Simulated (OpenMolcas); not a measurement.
# [NH2]− (SMILES [NH2-]), step by step

Wanted: a single-point energy (UHF/6-31G), then a single-point energy (CASSCF(2,2)/6-31G), then a single-point energy (CASPT2(2,2)/6-31G), then the energy (SC-NEVPT2(2,2)/6-31G), then a single-point energy (MRCI(2,2)/6-31G) of [NH2]−. 

The results are computed with OpenMolcas 26.06.

### Step 1. Starting point

The species is [NH2]− (3 atoms), meant as a singlet with charge -1. As SMILES, `[NH2-]`. The N1–H3 distance was set to 2.569 Å, away from the relaxed value. At this shape a bond of the SMILES string is far longer than usual.

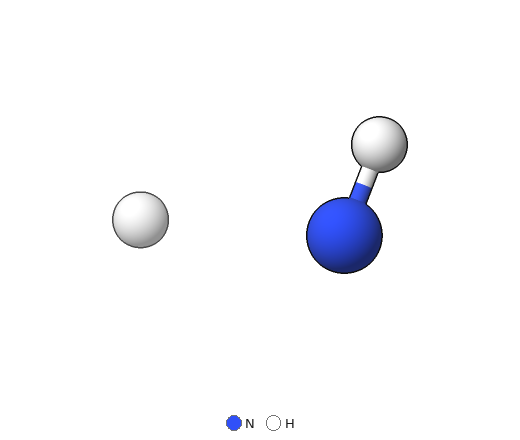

The structure, seen from a chosen angle (nitrogen blue, hydrogen white).

### Step 2. The energy at UHF/6-31G (run 1)

Contents of struct.xyz:

```xyz
3

N      1.557037     0.389794     0.908792
H      1.340337     1.393994     0.896092
H     -0.467700    -0.598200    -0.324700
```

Contents of step1.inp:

```
&GATEWAY
 BasLib=$CurrDir
 Coord=struct.xyz
 Basis=6-31G
 Group=NoSym

&SEWARD

&SCF
 UHF
 Charge=-1
 Scramble=0.25
 PrOrbitals=1 1
```

The basis set 6-31G is read from a file made from the Basis Set Exchange's data (not shown).

Launch:

```console
$ export MOLCAS_MEM=1860
$ pymolcas step1.inp > step1.log
```

What it wrote:

```text
--- Start Module: gateway ---
[...]
--- Stop Module: gateway /rc=_RC_ALL_IS_WELL_ ---
--- Start Module: seward ---
[...]
      Basis functions           13
--- Stop Module: seward /rc=_RC_ALL_IS_WELL_ ---
--- Start Module: scf ---
[...]
       Convergence after  35 Iterations
[...]
::    Total SCF energy                                -55.3509401491
[...]
      Total spin, S                                     0.6090545907
[...]
      Total electronic charge=   10.000000
      Total            charge=   -1.000000
[...]
      Dipole Moment (debye):
      Origin of the operator (angstrom)=    1.4160    0.3908    0.8304
                   X=  1.2397E-01               Y=  1.5517E+00               Z=  2.3822E-01           Total=  1.5748E+00
      Center of Charge (angstrom)
[...]
--- Stop Module: scf /rc=_RC_ALL_IS_WELL_ ---
[...]
```

Wall time 2.2 s (1 thread of Arm Neoverse V1, shared host); peak memory 0.37 GiB.

### Step 3. A single-point energy at CASSCF(2,2)/6-31G (run 2)

struct.xyz is that of step 2.

Contents of step2.inp:

```
&GATEWAY
 BasLib = $CurrDir
 Coord = struct.xyz
 Basis = 6-31G
 Group = NoSym

&SEWARD

&RASSCF
 FileOrb = $CurrDir/step1.UnaOrb
 Spin = 1
 Nactel = 2 0 0
 Inactive = 4
 Ras2 = 2
 OrbListing = Nothing
```

The basis set 6-31G is read from a file made from the Basis Set Exchange's data (not shown).

Launch:

```console
$ export MOLCAS_MEM=1860
$ pymolcas step2.inp > step2.log
```

What it wrote:

```text
--- Start Module: gateway ---
[...]
--- Stop Module: gateway /rc=_RC_ALL_IS_WELL_ ---
--- Start Module: seward ---
[...]
      Basis functions           13
--- Stop Module: seward /rc=_RC_ALL_IS_WELL_ ---
--- Start Module: rasscf ---
[...]
      Number of active orbitals                  2
[...]
      Spin quantum number                      0.0
[...]
      Active orbitals                            2
[...]
      Number of CSFs                             3
[...]
      Number of root(s) required                 1
[...]
      Convergence after 19 iterations
[...]
      printout of CI-coefficients larger than  0.05 for root  1
      energy=     -55.359196
      conf/sym  11     Coeff  Weight
             1  20  -0.87893 0.77252
             3  02   0.47695 0.22748
      Natural orbitals and occupation numbers for root  1
      sym 1:   1.545038   0.454962
      ************************************************************************************************************************
      *                                                    Final results                                                     *
[...]
::    RASSCF root number  1 Total energy:    -55.35919607
[...]
      Total electronic charge=   10.000000
      Total            charge=   -1.000000
[...]
      Dipole Moment (debye):
      Origin of the operator (angstrom)=    1.4160    0.3908    0.8304
                   X=  1.7664E-01               Y=  1.6012E+00               Z=  2.7050E-01           Total=  1.6334E+00
      Center of Charge (angstrom)
[...]
--- Stop Module: rasscf /rc=_RC_ALL_IS_WELL_ ---
[...]
```

Run time: 1.9 s. Hardware: 1 thread of Arm Neoverse V1, shared host; peak memory 0.37 GiB.

### Step 4. A single-point energy at CASPT2(2,2)/6-31G (run 3)

struct.xyz is that of step 3.

Contents of step3.input:

```
&gateway
 baslib=$CurrDir
 coord=struct.xyz
 basis=6-31G
 group=NoSym

&seward

&rasscf
 fileorb=$CurrDir/step2.RasOrb
 spin=1
 nactel=2 0 0
 inactive=4
 ras2=2
 orblisting=Nothing

&caspt2
 imaginary=0.1
 frozen=1
```

The basis set 6-31G is read from a file made from the Basis Set Exchange's data (not shown).

Launch:

```console
$ export MOLCAS_MEM=1860
$ pymolcas step3.input > step3.log
```

What it wrote:

```text
--- Start Module: gateway ---
[...]
--- Stop Module: gateway /rc=_RC_ALL_IS_WELL_ ---
[...]
      Basis functions           13
[...]
--- Start Module: rasscf ---
[...]
      Number of active orbitals                  2
[...]
      Spin quantum number                      0.0
[...]
      Active orbitals                            2
[...]
      Number of CSFs                             3
[...]
      Number of root(s) required                 1
[...]
      Convergence after  4 iterations
[...]
      printout of CI-coefficients larger than  0.05 for root  1
      energy=     -55.359196
      conf/sym  11     Coeff  Weight
             1  20  -0.87893 0.77252
             3  02   0.47695 0.22748
      Natural orbitals and occupation numbers for root  1
      sym 1:   1.545042   0.454958
      ************************************************************************************************************************
      *                                                    Final results                                                     *
[...]
::    RASSCF root number  1 Total energy:    -55.35919607
[...]
      Total electronic charge=   10.000000
      Total            charge=   -1.000000
[...]
      Dipole Moment (debye):
      Origin of the operator (angstrom)=    1.4160    0.3908    0.8304
                   X=  1.7670E-01               Y=  1.6012E+00               Z=  2.7051E-01           Total=  1.6334E+00
      Center of Charge (angstrom)
[...]
--- Stop Module: rasscf /rc=_RC_ALL_IS_WELL_ ---
--- Start Module: caspt2 ---
[...]
 ###    WARNING: User changed nr of frozen orbitals.                         ###
 ###############################################################################
[...]
      E2 (Variational):          -0.0903321619
      Total energy:             -55.4495282363
[...]
      Reference weight:           0.96491
[...]
::    CASPT2 Root  1     Total energy:    -55.44952824
[...]
--- Stop Module: caspt2 /rc=_RC_ALL_IS_WELL_ ---
[...]
```

Run time: 1.8 s. Hardware: 1 thread of Arm Neoverse V1, shared host; peak memory 0.37 GiB.

### Step 5. The energy at SC-NEVPT2(2,2)/6-31G (run 4)

struct.xyz is that of step 4.

Contents of step4.inp:

```
>>> EXPORT MOLCAS_PRINT=2

&GATEWAY
 BasLib=$CurrDir
 Coord=struct.xyz
 Basis=6-31G
 Group=NoSym

&SEWARD

&RASSCF
 FileOrb=$CurrDir/step2.RasOrb
 Spin=1
 Nactel=2 0 0
 Inactive=4
 Ras2=2
 OrbListing=Nothing

&CASPT2
 SC-NEVPT2
 Frozen=1
```

The basis set 6-31G is read from a file made from the Basis Set Exchange's data (not shown).

Launch:

```console
$ export MOLCAS_MEM=1860
$ pymolcas step4.inp > step4.log
```

What it wrote:

```text
--- Start Module: gateway ---
[...]
--- Stop Module: gateway /rc=_RC_ALL_IS_WELL_ ---
[...]
      Basis functions           13
[...]
--- Start Module: rasscf ---
[...]
      Number of active orbitals                  2
[...]
      Spin quantum number                      0.0
[...]
      Active orbitals                            2
[...]
      Number of CSFs                             3
[...]
      Number of root(s) required                 1
[...]
      Convergence after  4 iterations
[...]
      printout of CI-coefficients larger than  0.05 for root  1
      energy=     -55.359196
      conf/sym  11     Coeff  Weight
             1  20  -0.87893 0.77252
             3  02   0.47695 0.22748
      Natural orbitals and occupation numbers for root  1
      sym 1:   1.545042   0.454958
      ************************************************************************************************************************
      *                                                    Final results                                                     *
[...]
::    RASSCF root number  1 Total energy:    -55.35919607
[...]
      Total electronic charge=   10.000000
      Total            charge=   -1.000000
[...]
      Dipole Moment (debye):
      Origin of the operator (angstrom)=    1.4160    0.3908    0.8304
                   X=  1.7670E-01               Y=  1.6012E+00               Z=  2.7051E-01           Total=  1.6334E+00
      Center of Charge (angstrom)
[...]
--- Stop Module: rasscf /rc=_RC_ALL_IS_WELL_ ---
--- Start Module: caspt2 ---
[...]
 ###    WARNING: User changed nr of frozen orbitals.                         ###
 ###############################################################################
[...]
      E2 (Variational):          -0.0886139011
[...]
      E2 (Variational):          -0.0885925121
      Total energy:             -55.4477885865
[...]
      Reference weight:           0.96702
[...]
::    SC-NEVPT2 Root  1     Total energy:    -55.44778859
[...]
--- Stop Module: caspt2 /rc=_RC_ALL_IS_WELL_ ---
[...]
```

It took 1.6 s on 1 thread of Arm Neoverse V1, shared host; peak memory 0.37 GiB.

### Step 6. The energy at MRCI(2,2)/6-31G (run 5)

struct.xyz is that of step 5.

Contents of step5.input:

```
&gateway
 baslib=$CurrDir
 coord=struct.xyz
 basis=6-31G
 group=NoSym

&seward

&rasscf
 fileorb=$CurrDir/step2.RasOrb
 spin=1
 nactel=2 0 0
 inactive=4
 ras2=2
 orblisting=Nothing

&motra
 lumorb
 frozen=1

&guga
 electrons=8
 spin=1
 inactive=3
 active=2
 ciall=1

&mrci
 sdci
```

The basis set 6-31G is read from a file made from the Basis Set Exchange's data (not shown).

Launch:

```console
$ export MOLCAS_MEM=1860
$ pymolcas step5.input > step5.log
```

What it wrote:

```text
--- Start Module: gateway ---
[...]
--- Stop Module: gateway /rc=_RC_ALL_IS_WELL_ ---
[...]
      Basis functions           13
[...]
      Number of active orbitals                  2
[...]
      Spin quantum number                      0.0
[...]
      Active orbitals                            2
[...]
      Number of CSFs                             3
[...]
      Number of root(s) required                 1
[...]
      Convergence after  4 iterations
[...]
      printout of CI-coefficients larger than  0.05 for root  1
      energy=     -55.359196
      conf/sym  11     Coeff  Weight
             1  20  -0.87893 0.77252
             3  02   0.47695 0.22748
      Natural orbitals and occupation numbers for root  1
      sym 1:   1.545042   0.454958
      ************************************************************************************************************************
      *                                                    Final results                                                     *
[...]
::    RASSCF root number  1 Total energy:    -55.35919607
[...]
      Dipole Moment (debye):
      Origin of the operator (angstrom)=    1.4160    0.3908    0.8304
                   X=  1.7670E-01               Y=  1.6012E+00               Z=  2.7051E-01           Total=  1.6334E+00
      Center of Charge (angstrom)
[...]
      *** WARNING: Default frozen orbitals is overwritten by user input.
      *** Default values:   1
[...]
--- Start Module: guga ---
[...]
--- Stop Module: guga /rc=_RC_ALL_IS_WELL_ ---
--- Start Module: mrci ---
[...]
       (But an ACPF correction will be computed)
       USE THE DEFAULT ACPF G-VALUE GFAC=  0.25000000000000000
[...]
                      CI ENERGY:   -55.45636818
[...]
                ACPF CORRECTION:    -0.00325916
[...]
      Total electronic charge=   10.000000
      Total            charge=   -1.000000
[...]
     ACPF CORRECTION:     -0.00325916
[...]
  CI State   1     Total energy:    -55.45636818     QDav:     -0.00439468     QACPF:     -0.00325916
[...]
--- Stop Module: mrci /rc=_RC_ALL_IS_WELL_ ---
[...]
```

Wall time 1.8 s (1 thread of Arm Neoverse V1, shared host); peak memory 0.37 GiB.

### Step 7. What came out

| quantity | value |
| --- | --- |
| run 1, UHF/6-31G: total energy | -55.35094 Eh |
| run 1, UHF/6-31G: HOMO energy | -0.18 eV |
| run 1, UHF/6-31G: LUMO energy | 8.68 eV |
| run 1, UHF/6-31G: HOMO–LUMO gap (to an unbound level, set by the basis) | 8.86 eV |
| run 1, UHF/6-31G: ⟨S²⟩ | 0.980 |
| run 2, CASSCF(2,2)/6-31G: total energy | -55.35920 Eh |
| run 3, CASPT2(2,2)/6-31G: total energy | -55.44953 Eh |
| run 4, SC-NEVPT2(2,2)/6-31G: total energy | -55.44779 Eh |
| run 5, MRCI(2,2)/6-31G: total energy | -55.45637 Eh |

In words: ⟨S²⟩ (run 1, UHF/6-31G) is 0.98 where a pure singlet has 0.00: the reference is spin-contaminated. Mulliken charges (run 1, UHF/6-31G) run from -0.95 on N1 to +0.07 on H2. Mulliken charges (run 2, CASSCF(2,2)/6-31G) run from -0.95 on N1 to +0.07 on H2; they depend strongly on the basis. Mulliken charges (run 3, CASPT2(2,2)/6-31G) of the CASSCF density run from -0.95 on N1 to +0.07 on H2. Mulliken charges (run 5, MRCI(2,2)/6-31G) of the CASSCF density run from -0.95 on N1 to +0.07 on H2.
